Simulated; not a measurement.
**Run report: TaH3Cl3OF, geometry relaxation**

- system: TaH3Cl3OF
- method: RHF/def2-SVP

The input holds or restrains some coordinates. It belongs to a series of runs on one base structure; here: pulled along the bonds that form and break, towards end A. Figures and captions count atoms from 1; the log counts them from 0 in places.

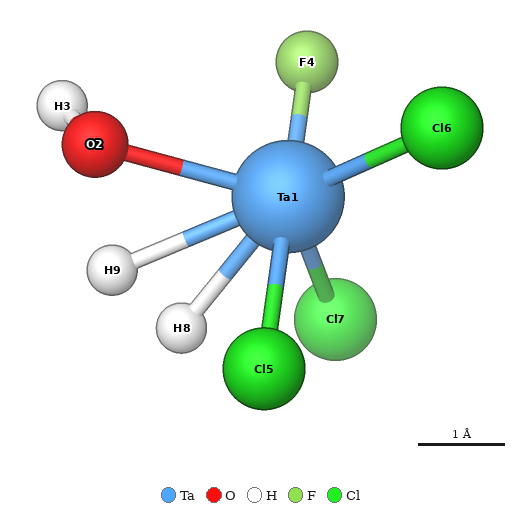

*The input geometry (ball-and-stick view, seen at a tilt; atoms are numbered from 1 in the order of the input). Sticks mark near contacts.*

## Input
```yaml
crystal:
  periodic: [false, false, false]
  atoms:
    - { symbol: Ta, position_ang: [0.0, 0.0, 0.0] }
    - { symbol: O, position_ang: [2.37, 0.0, 0.0] }
    - { symbol: H, position_ang: [2.7071, -0.5308, 0.7903] }
    - { symbol: F, position_ang: [0.0, 0.0, 1.93] }
    - { symbol: Cl, position_ang: [0.0, 0.0, -2.47] }
    - { symbol: Cl, position_ang: [-1.235, 2.139, 0.0] }
    - { symbol: Cl, position_ang: [-1.235, -2.139, 0.0] }
    - { symbol: H, position_ang: [0.6622, -1.7344, -0.9815] }
    - { symbol: H, position_ang: [1.6714, -1.3112, -0.742] }
basis:
  gaussian: { orbitals: def2-SVP }
hamiltonian:
  xc: hf
relax:
  f_tol: 0.15
  max_steps: 25
  restrain:
    - { distance: [0, 7], at: 3.0, k: 30.0 }
    - { distance: [8, 1], at: 2.21, k: 30.0 }
    - { distance: [0, 1], at: 2.02, k: 30.0 }
    - { distance: [8, 7], at: 0.66, k: 30.0 }
```

Command:
```bash
dft run input.yaml --threads 2 --pin off --max-ram 3072MiB --backend cpu --events-out ev --progress --plain --runs-dir out
```

## The program's output
```
The last accepted step is kept in [file] (removed where the run ends without a failure and the disk answers)
Engine: dft, x86_64-unknown-linux-gnu
Functional definition: HF
  exchange = exact_x
  correlation = 0
1306 factors; integrals over basis functions are off by at most 4.9e-4 eV
mean field evaluation 1: about -43811.6384 eV, gradient 6.3e1 eV
mean field evaluation 2: about -43811.8186 eV, gradient 6.4e1 eV
mean field evaluation 4: about -43821.9264 eV, gradient 5.6e0 eV
mean field evaluation 8: about -43822.0727 eV, gradient 9.1e-1 eV
mean field -43822.07908288 eV, -1610.4317026239 hartree, gradient 1.7e-5 eV, S^2 0.000000; 0 other end points of the search recorded, 0 dependent functions left out
the calculation of the forces begins
reference -43822.07908288 eV, -1610.4317026239 hartree; 42, 42 occupied and 87, 87 virtual orbitals, 1306 factors
relax step   1: F+E_penalty+E_count = -43822.07908288 eV  Δ(F+E_penalty+E_count) = +0.000e0 eV  max|allowed force component| = 4.162e0 eV/Å  E_restraint = 21.69120226 eV  max|allowed force component, restraints' pulls added| = 2.511e1 eV/Å  Δτ_max = 0.0000 Å  (44 SCF iters, accepted)
  distance Ta 0 - H 7 = 2.1000 Å
  distance H 8 - O 1 = 1.6607 Å
  distance Ta 0 - O 1 = 2.3700 Å
  distance H 8 - H 7 = 1.1202 Å
these checks for a lower state are left out or cut short: starts, cluster_reference, orbital_swaps, neighbouring_geometries, increment
1306 factors; integrals over basis functions are off by at most 5.3e-4 eV
mean field evaluation 16: about -43822.0083 eV, gradient 1.4e2 eV
mean field -43823.37535060 eV, -1610.4793395837 hartree, gradient 1.9e-5 eV, S^2 0.000000; 0 other end points of the search recorded, 0 dependent functions left out
[... from here on the field's lines of each further geometry are left out, up to the last ...]
relax step   2: F+E_penalty+E_count = -43823.37535060 eV  Δ(F+E_penalty+E_count) = -1.296e0 eV  max|allowed force component| = 3.650e0 eV/Å  E_restraint = 9.28325216 eV  max|allowed force component, restraints' pulls added| = 1.508e1 eV/Å  Δτ_max = 0.1948 Å  (46 SCF iters, accepted)
relax step   3: F+E_penalty+E_count = -43824.45841197 eV  Δ(F+E_penalty+E_count) = -1.083e0 eV  max|allowed force component| = 3.932e0 eV/Å  E_restraint = 2.19198442 eV  max|allowed force component, restraints' pulls added| = 8.958e0 eV/Å  Δτ_max = 0.1943 Å  (46 SCF iters, accepted)
relax step   4: F+E_penalty+E_count = -43825.36555446 eV  Δ(F+E_penalty+E_count) = -9.071e-1 eV  max|allowed force component| = 3.738e0 eV/Å  E_restraint = 0.34795662 eV  max|allowed force component, restraints' pulls added| = 5.024e0 eV/Å  Δτ_max = 0.1949 Å  (41 SCF iters, accepted)
relax step   5: F+E_penalty+E_count = -43826.32057435 eV  Δ(F+E_penalty+E_count) = -9.550e-1 eV  max|allowed force component| = 1.586e0 eV/Å  E_restraint = 0.11315419 eV  max|allowed force component, restraints' pulls added| = 1.668e0 eV/Å  Δτ_max = 0.1992 Å  (44 SCF iters, accepted)
relax step   6: F+E_penalty+E_count = -43826.57324727 eV  Δ(F+E_penalty+E_count) = -2.527e-1 eV  max|allowed force component| = 2.064e0 eV/Å  E_restraint = 0.14674716 eV  max|allowed force component, restraints' pulls added| = 1.567e0 eV/Å  Δτ_max = 0.1950 Å  (39 SCF iters, accepted)
relax step   7: F+E_penalty+E_count = -43826.68383600 eV  Δ(F+E_penalty+E_count) = -1.106e-1 eV  max|allowed force component| = 1.917e0 eV/Å  E_restraint = 0.11856435 eV  max|allowed force component, restraints' pulls added| = 9.239e-1 eV/Å  Δτ_max = 0.1991 Å  (39 SCF iters, accepted)
relax step   8: F+E_penalty+E_count = -43826.75875538 eV  Δ(F+E_penalty+E_count) = -7.492e-2 eV  max|allowed force component| = 2.055e0 eV/Å  E_restraint = 0.11644841 eV  max|allowed force component, restraints' pulls added| = 4.727e-1 eV/Å  Δτ_max = 0.2000 Å  (40 SCF iters, accepted)
relax step   9: F+E_penalty+E_count = -43826.77044230 eV  Δ(F+E_penalty+E_count) = -1.169e-2 eV  max|allowed force component| = 2.066e0 eV/Å  E_restraint = 0.11543646 eV  max|allowed force component, restraints' pulls added| = 3.095e-1 eV/Å  Δτ_max = 0.0446 Å  (40 SCF iters, accepted)
relax step  10: F+E_penalty+E_count = -43826.80810281 eV  Δ(F+E_penalty+E_count) = -3.766e-2 eV  max|allowed force component| = 2.012e0 eV/Å  E_restraint = 0.16896230 eV  max|allowed force component, restraints' pulls added| = 1.804e0 eV/Å  Δτ_max = 0.1923 Å  (40 SCF iters, rejected (line search))
relax step  11: F+E_penalty+E_count = -43826.78239481 eV  Δ(F+E_penalty+E_count) = -1.195e-2 eV  max|allowed force component| = 1.971e0 eV/Å  E_restraint = 0.10939831 eV  max|allowed force component, restraints' pulls added| = 1.535e-1 eV/Å  Δτ_max = 0.0961 Å  (41 SCF iters, accepted)
relax step  12: F+E_penalty+E_count = -43826.78764439 eV  Δ(F+E_penalty+E_count) = -5.250e-3 eV  max|allowed force component| = 1.933e0 eV/Å  E_restraint = 0.10796346 eV  max|allowed force component, restraints' pulls added| = 1.635e-1 eV/Å  Δτ_max = 0.0963 Å  (41 SCF iters, accepted)
the calculation of the forces begins
reference -43826.78680159 eV, -1610.6047080954 hartree; 42, 42 occupied and 87, 87 virtual orbitals, 1306 factors
relax step  13: F+E_penalty+E_count = -43826.78680159 eV  Δ(F+E_penalty+E_count) = +8.428e-4 eV  max|allowed force component| = 1.921e0 eV/Å  E_restraint = 0.10674480 eV  max|allowed force component, restraints' pulls added| = 6.938e-2 eV/Å  Δτ_max = 0.0395 Å  (40 SCF iters, accepted)
  distance Ta 0 - H 7 = 3.0060 Å
  distance H 8 - O 1 = 2.2235 Å
  distance Ta 0 - O 1 = 1.9551 Å
  distance H 8 - H 7 = 0.7118 Å
1306 factors; integrals over basis functions are off by at most 6.2e-4 eV
mean field evaluation 128: about -43826.7868 eV, gradient 1.5e-5 eV
```

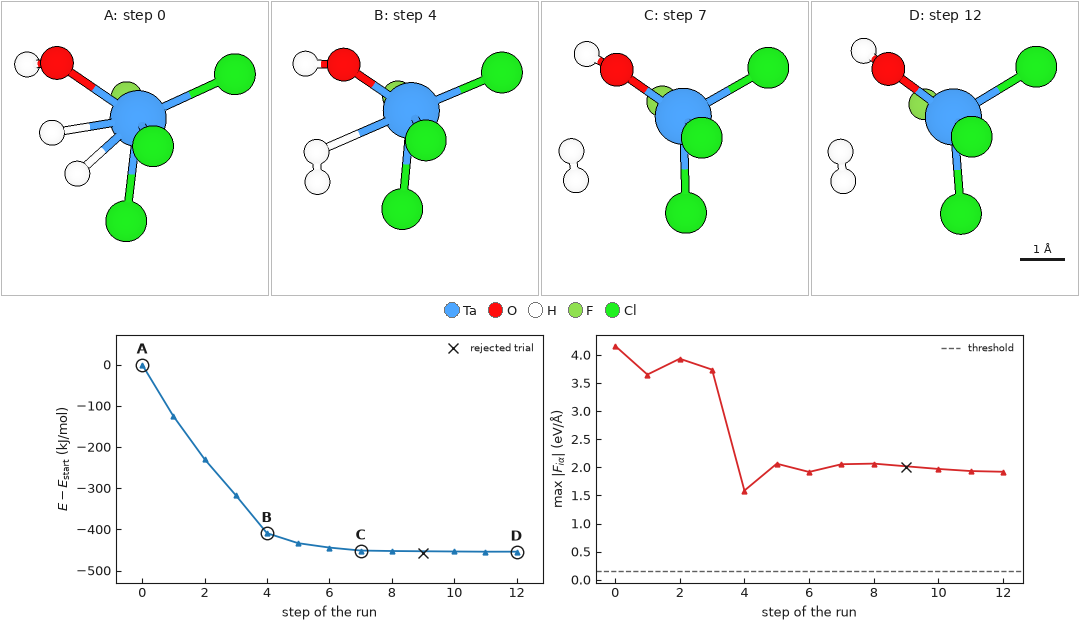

*Frames of the restrained relaxation (ball-and-stick view, seen at a tilt) above the curves, on which the letters mark them (the first geometry is step 0 here and step 1 in the log).*

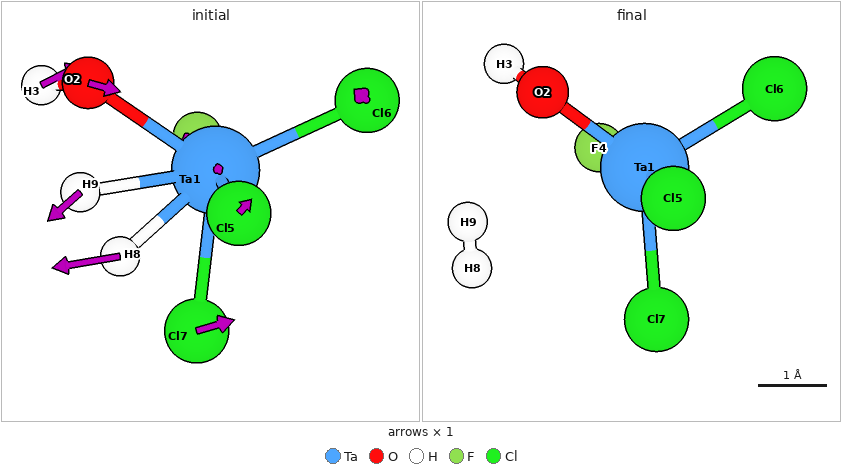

*Before (left) and after (right) the restrained relaxation, at one scale (ball-and-stick view, seen at a tilt). The pink arrows give the displacements, at true length.*

After 12 geometry steps the energy has fallen by 454.2 kJ/mol. The largest force component goes from 4.2 to 1.9 eV/Å. The line search rejected the trial step at point 9 (counted from 0) and went back. H8 moves most after the best rigid fit: 1.06 Å. By element the largest moves are H 1.06 Å, Cl 0.62 Å, O 0.52 Å, F 0.39 Å, Ta 0.16 Å. Distances before and after: Ta1–H8 2.100 → 3.006 Å, Ta1–H9 2.250 → 2.833 Å, Ta1–O2 2.370 → 1.955 Å, H8–H9 1.120 → 0.712 Å. New bonds form: H8–H9 (1.12 → 0.71 Å). Bonds break: Ta1–H8 (2.10 → 3.01 Å). Among the angles that change: O2–Ta1–Cl7 120.0° → 132.6°, Ta1–O2–H3 109.5° → 121.9°, F4–Ta1–Cl5 180.0° → 169.4°. (Atoms are counted from 1 in the order of the input.)

```
mean field -43826.78680159 eV, -1610.6047080954 hartree, gradient 1.5e-5 eV, S^2 0.000000; 1 other end points of the search recorded, 0 dependent functions left out
the calculation of the forces begins
reference -43826.78680159 eV, -1610.6047080954 hartree; 42, 42 occupied and 87, 87 virtual orbitals, 1306 factors
Total energy: -43826.78680159 eV, -1610.6047080954 hartree
Atom 0 at    -0.043897     0.113372    -0.077606 Å, force     1.878760     0.212740    -0.006013 eV/Å
Atom 1 at     1.907700     0.188352    -0.166841 Å, force    -1.920761     0.282497     0.191805 eV/Å
Atom 2 at     2.449634     0.086817     0.606854 Å, force    -0.022939     0.003856    -0.044703 eV/Å
Atom 3 at     0.248045    -0.316427     1.737433 Å, force    -0.024308    -0.017664    -0.042764 eV/Å
Atom 4 at    -0.107677     0.344649    -2.402441 Å, force     0.026826     0.050444     0.011951 eV/Å
Atom 5 at    -1.038161     2.110063     0.432959 Å, force     0.017541    -0.022921    -0.039544 eV/Å
Atom 6 at    -1.553581    -1.645841    -0.164381 Å, force    -0.031877    -0.015527     0.048373 eV/Å
Atom 7 at     1.303265    -2.495002    -0.723755 Å, force    -0.912084    -1.249061    -0.043129 eV/Å
Atom 8 at     1.775373    -1.962381    -0.715422 Å, force     0.988842     0.755635    -0.075976 eV/Å
Dipole moment:     0.251223     0.021361     0.222837 e Å
```

## Trajectory as extended XYZ (Å, eV, eV/Å), 13 frames, from step=1 to step=13
```
9
Properties=species:S:1:pos:R:3:forces:R:3 step=1 energy=-43822.07908
Ta    0.0000    0.0000    0.0000    2.6668  -1.6262  -0.9882
O     2.3700    0.0000    0.0000   -3.2064  -1.4662   2.3857
H     2.7071   -0.5308    0.7903   -0.8688   1.7654  -2.0900
F     0.0000    0.0000    1.9300    0.2454  -0.0725  -2.1765
Cl    0.0000    0.0000   -2.4700   -0.4352   1.0208   1.3201
Cl   -1.2350    2.1390    0.0000    1.2552  -2.2389  -0.0108
Cl   -1.2350   -2.1390    0.0000   -0.2126   2.0377   0.6497
H     0.6622   -1.7344   -0.9815    4.1620   1.3979   1.2633
H     1.6714   -1.3112   -0.7420   -3.6065  -0.8181  -0.3535
9
Properties=species:S:1:pos:R:3:forces:R:3 step=2 energy=-43823.37535
Ta    0.0375    0.1180    0.0551    2.9140  -2.7488  -2.4961
O     2.3060    0.0613    0.0579   -3.6498  -0.3637   2.2826
H     2.7007   -0.5172    0.7757   -1.0891   1.6661  -1.7222
F     0.0027    0.0006    1.9246    0.1118   0.0926  -0.8325
Cl   -0.0039    0.0106   -2.4544   -0.3240   0.9713   1.7886
Cl   -1.2256    2.1232    0.0003    1.0609  -1.4507   0.2236
Cl   -1.2331   -2.1134    0.0062    0.4224   2.6334   0.5988
H     0.8100   -1.8469   -1.0403    3.3435   1.4152   1.1863
H     1.5464   -1.4125   -0.7983   -2.7898  -2.2153  -1.0291
9
Properties=species:S:1:pos:R:3:forces:R:3 step=3 energy=-43824.45841
Ta    0.0801    0.2275    0.0945    2.8044  -3.9320  -3.1070
O     2.1943    0.1409    0.1351   -3.3776  -0.5405   1.7027
H     2.6755   -0.4878    0.7507   -1.3563   1.7620  -1.4978
F     0.0022    0.0048    1.9229   -0.0172   0.1159   0.2554
Cl   -0.0083    0.0290   -2.4144   -0.1092   0.8734   1.8895
Cl   -1.2091    2.1098    0.0088    0.4387  -0.0817   0.3119
Cl   -1.2156   -2.0544    0.0171    0.7540   2.7734   0.5605
H     0.9357   -1.9716   -1.1011   -0.4770  -0.9735  -0.2539
H     1.4858   -1.5746   -0.8866    1.3402   0.0031   0.1388
9
Properties=species:S:1:pos:R:3:forces:R:3 step=4 energy=-43825.36555
Ta    0.0803    0.2471    0.1004    1.9387  -3.7377  -2.6596
O     2.0841    0.1666    0.1570   -2.1216  -0.7625   1.4692
H     2.6287   -0.4502    0.7286   -1.4389   1.7370  -1.3918
F    -0.0009    0.0136    1.9275   -0.0485   0.1347   0.5845
Cl   -0.0113    0.0654   -2.3602    0.0045   0.6641   1.4386
Cl   -1.1913    2.1197    0.0262    0.1074   0.4767   0.3237
Cl   -1.1975   -1.9625    0.0394    0.7307   2.3714   0.4512
H     1.0478   -2.1183   -1.1634   -1.2715  -1.8650  -0.7670
H     1.5008   -1.6578   -0.9286    2.0992   0.9813   0.5513
9
Properties=species:S:1:pos:R:3:forces:R:3 step=5 energy=-43826.32057
Ta    0.0366    0.1862    0.0730    1.5862  -1.3760  -1.1099
O     1.9831    0.1662    0.1486   -0.9039  -1.0248   1.2661
H     2.5787   -0.3991    0.7124   -1.4230   1.5335  -1.2673
F    -0.0092    0.0341    1.9272    0.0010   0.1425   0.5502
Cl   -0.0179    0.1278   -2.3069    0.0279   0.3099   0.3372
Cl   -1.1640    2.1275    0.0623    0.0124   0.3677   0.2826
Cl   -1.2029   -1.8319    0.0815    0.0810   0.7817   0.1766
H     1.1789   -2.2603   -1.2117   -0.7606  -1.5313  -0.6023
H     1.5574   -1.7269   -0.9595    1.3791   0.7968   0.3668
9
Properties=species:S:1:pos:R:3:forces:R:3 step=6 energy=-43826.57325
Ta   -0.0128    0.1494    0.0545    2.0644  -0.0856  -0.3020
O     1.9381    0.1166    0.0906   -0.7752  -0.8867   1.6484
H     2.5488   -0.3439    0.7314   -1.5674   1.3216  -1.4967
F    -0.0088    0.0699    1.9334    0.0888   0.0699   0.0519
Cl   -0.0346    0.1848   -2.3038   -0.0220   0.1283   0.1217
Cl   -1.1571    2.1460    0.1145    0.0663   0.0623   0.1699
Cl   -1.2727   -1.7842    0.1037   -0.1814   0.0325   0.0397
H     1.2149   -2.2926   -1.2089   -0.2333  -0.6183  -0.2064
H     1.7249   -1.8224   -0.9886    0.5596  -0.0240  -0.0264
9
Properties=species:S:1:pos:R:3:forces:R:3 step=7 energy=-43826.68384
Ta   -0.0498    0.0858    0.0174    1.9174   0.9820   0.1528
O     1.8953    0.1348    0.0176   -1.2937  -0.5411   1.0931
H     2.5075   -0.2254    0.6823   -0.8508   0.6597  -0.8372
F     0.0006   -0.0152    1.9028    0.1550  -0.1194  -0.1412
Cl   -0.1036    0.2219   -2.3194   -0.0195  -0.0469  -0.0611
Cl   -1.0304    2.1688    0.2073    0.0317  -0.2007   0.0330
Cl   -1.4625   -1.7378    0.0653   -0.0483  -0.1560  -0.0416
H     1.3421   -2.3436   -1.0928   -1.1259  -1.4185  -0.3875
H     1.8415   -1.8658   -0.9537    1.2341   0.8408   0.1897
9
Properties=species:S:1:pos:R:3:forces:R:3 step=8 energy=-43826.75876
Ta   -0.0475    0.1191   -0.0255    2.0548   0.0060   0.2880
O     1.9014    0.1265   -0.0401   -1.7426   0.2017   0.4148
H     2.5217   -0.0778    0.6608   -0.4727   0.1832  -0.3385
F     0.0897   -0.1498    1.8417    0.0621   0.0590  -0.1637
Cl   -0.1082    0.2988   -2.3576    0.0391  -0.0287  -0.0271
Cl   -1.0575    2.1480    0.2862   -0.0307   0.0942   0.0841
Cl   -1.4897   -1.6989   -0.0298    0.0062   0.0475  -0.0766
H     1.3138   -2.4204   -0.9104   -1.0301  -1.3486  -0.0975
H     1.8171   -1.9220   -0.8986    1.1140   0.7857  -0.0835
9
Properties=species:S:1:pos:R:3:forces:R:3 step=9 energy=-43826.77044
Ta   -0.0527    0.1151   -0.0249    2.0657   0.0952   0.0942
O     1.8960    0.1315   -0.0693   -1.8193   0.2556   0.3547
H     2.5138   -0.0412    0.6366   -0.3095   0.1085  -0.1654
F     0.1157   -0.1683    1.8343    0.0615   0.0164  -0.0821
Cl   -0.0826    0.3117   -2.3547   -0.0207  -0.0167  -0.0636
Cl   -1.0645    2.1386    0.3108   -0.0402   0.0891   0.0711
Cl   -1.5025   -1.6929   -0.0546   -0.0179   0.0160  -0.0392
H     1.3056   -2.4340   -0.8768   -1.0038  -1.3174  -0.0720
H     1.8118   -1.9369   -0.8746    1.0842   0.7535  -0.0978
9
Properties=species:S:1:pos:R:3:forces:R:3 step=10 energy=-43826.80810 accepted=F
Ta   -0.0520    0.1076   -0.0581    2.0119   0.1159   0.2912
O     1.8966    0.1498   -0.1298   -1.6204   0.3579   0.4380
H     2.5001    0.1032    0.6115   -0.4092  -0.0249  -0.3252
F     0.2012   -0.2761    1.7808   -0.0751   0.0437  -0.2631
Cl   -0.0753    0.3566   -2.3809   -0.0301  -0.0016  -0.0384
Cl   -1.0522    2.1165    0.3957    0.0185  -0.0269   0.0071
Cl   -1.5555   -1.6589   -0.1444    0.0261   0.0459   0.0186
H     1.3124   -2.5166   -0.7032   -0.2641  -0.5637   0.0192
H     1.7654   -1.9584   -0.8447    0.3425   0.0537  -0.1474
9
Properties=species:S:1:pos:R:3:forces:R:3 step=11 energy=-43826.78240
Ta   -0.0476    0.1077   -0.0466    1.9708   0.2302   0.0555
O     1.9032    0.1577   -0.1088   -1.8999   0.2505   0.2477
H     2.4879    0.0294    0.6305   -0.1535   0.0436  -0.0768
F     0.1733   -0.2359    1.7973    0.0328   0.0023  -0.0860
Cl   -0.0898    0.3217   -2.3749   -0.0014  -0.0053  -0.0168
Cl   -1.0488    2.1251    0.3580   -0.0063   0.0115   0.0294
Cl   -1.5343   -1.6706   -0.0964   -0.0164  -0.0088  -0.0115
H     1.3048   -2.4642   -0.8216   -0.9654  -1.2957  -0.0678
H     1.7921   -1.9474   -0.8108    1.0393   0.7716  -0.0738
9
Properties=species:S:1:pos:R:3:forces:R:3 step=12 energy=-43826.78764
Ta   -0.0501    0.1096   -0.0663    1.9334   0.2318   0.0207
O     1.9023    0.1757   -0.1540   -1.9032   0.2857   0.2592
H     2.4550    0.0786    0.6136   -0.0749   0.0045  -0.0710
F     0.2316   -0.3010    1.7569   -0.0155   0.0302  -0.1066
Cl   -0.0905    0.3438   -2.3925   -0.0171  -0.0065   0.0275
Cl   -1.0460    2.1159    0.4039    0.0249  -0.0392   0.0052
Cl   -1.5641   -1.6465   -0.1301   -0.0035  -0.0040  -0.0124
H     1.3055   -2.4836   -0.7568   -0.9431  -1.2399  -0.0523
H     1.7970   -1.9689   -0.7478    0.9989   0.7374  -0.0703
9
Properties=species:S:1:pos:R:3:forces:R:3 step=13 energy=-43826.78680
Ta   -0.0439    0.1134   -0.0776    1.8788   0.2127  -0.0060
O     1.9077    0.1884   -0.1668   -1.9208   0.2825   0.1918
H     2.4496    0.0868    0.6069   -0.0229   0.0039  -0.0447
F     0.2480   -0.3164    1.7374   -0.0243  -0.0177  -0.0428
Cl   -0.1077    0.3446   -2.4024    0.0268   0.0504   0.0120
Cl   -1.0382    2.1101    0.4330    0.0175  -0.0229  -0.0395
Cl   -1.5536   -1.6458   -0.1644   -0.0319  -0.0155   0.0484
H     1.3033   -2.4950   -0.7238   -0.9121  -1.2491  -0.0431
H     1.7754   -1.9624   -0.7154    0.9888   0.7556  -0.0760
```

## Key numbers

| quantity | value |
| --- | --- |
| outcome | converged under the restraints of the input |
| total energy | −43826.7868 eV |
| mean-field energy | −43826.7868 eV |
| largest force (length of the vector) at the end, held atoms and coordinates included | 1.951 eV/Å |
| hardware | 2 threads of AMD EPYC (Zen 3), 32 GiB of memory available, shared host |
| wall time | 54 s (CPU time 1.7 min) |
| peak memory | 0.36 GiB |
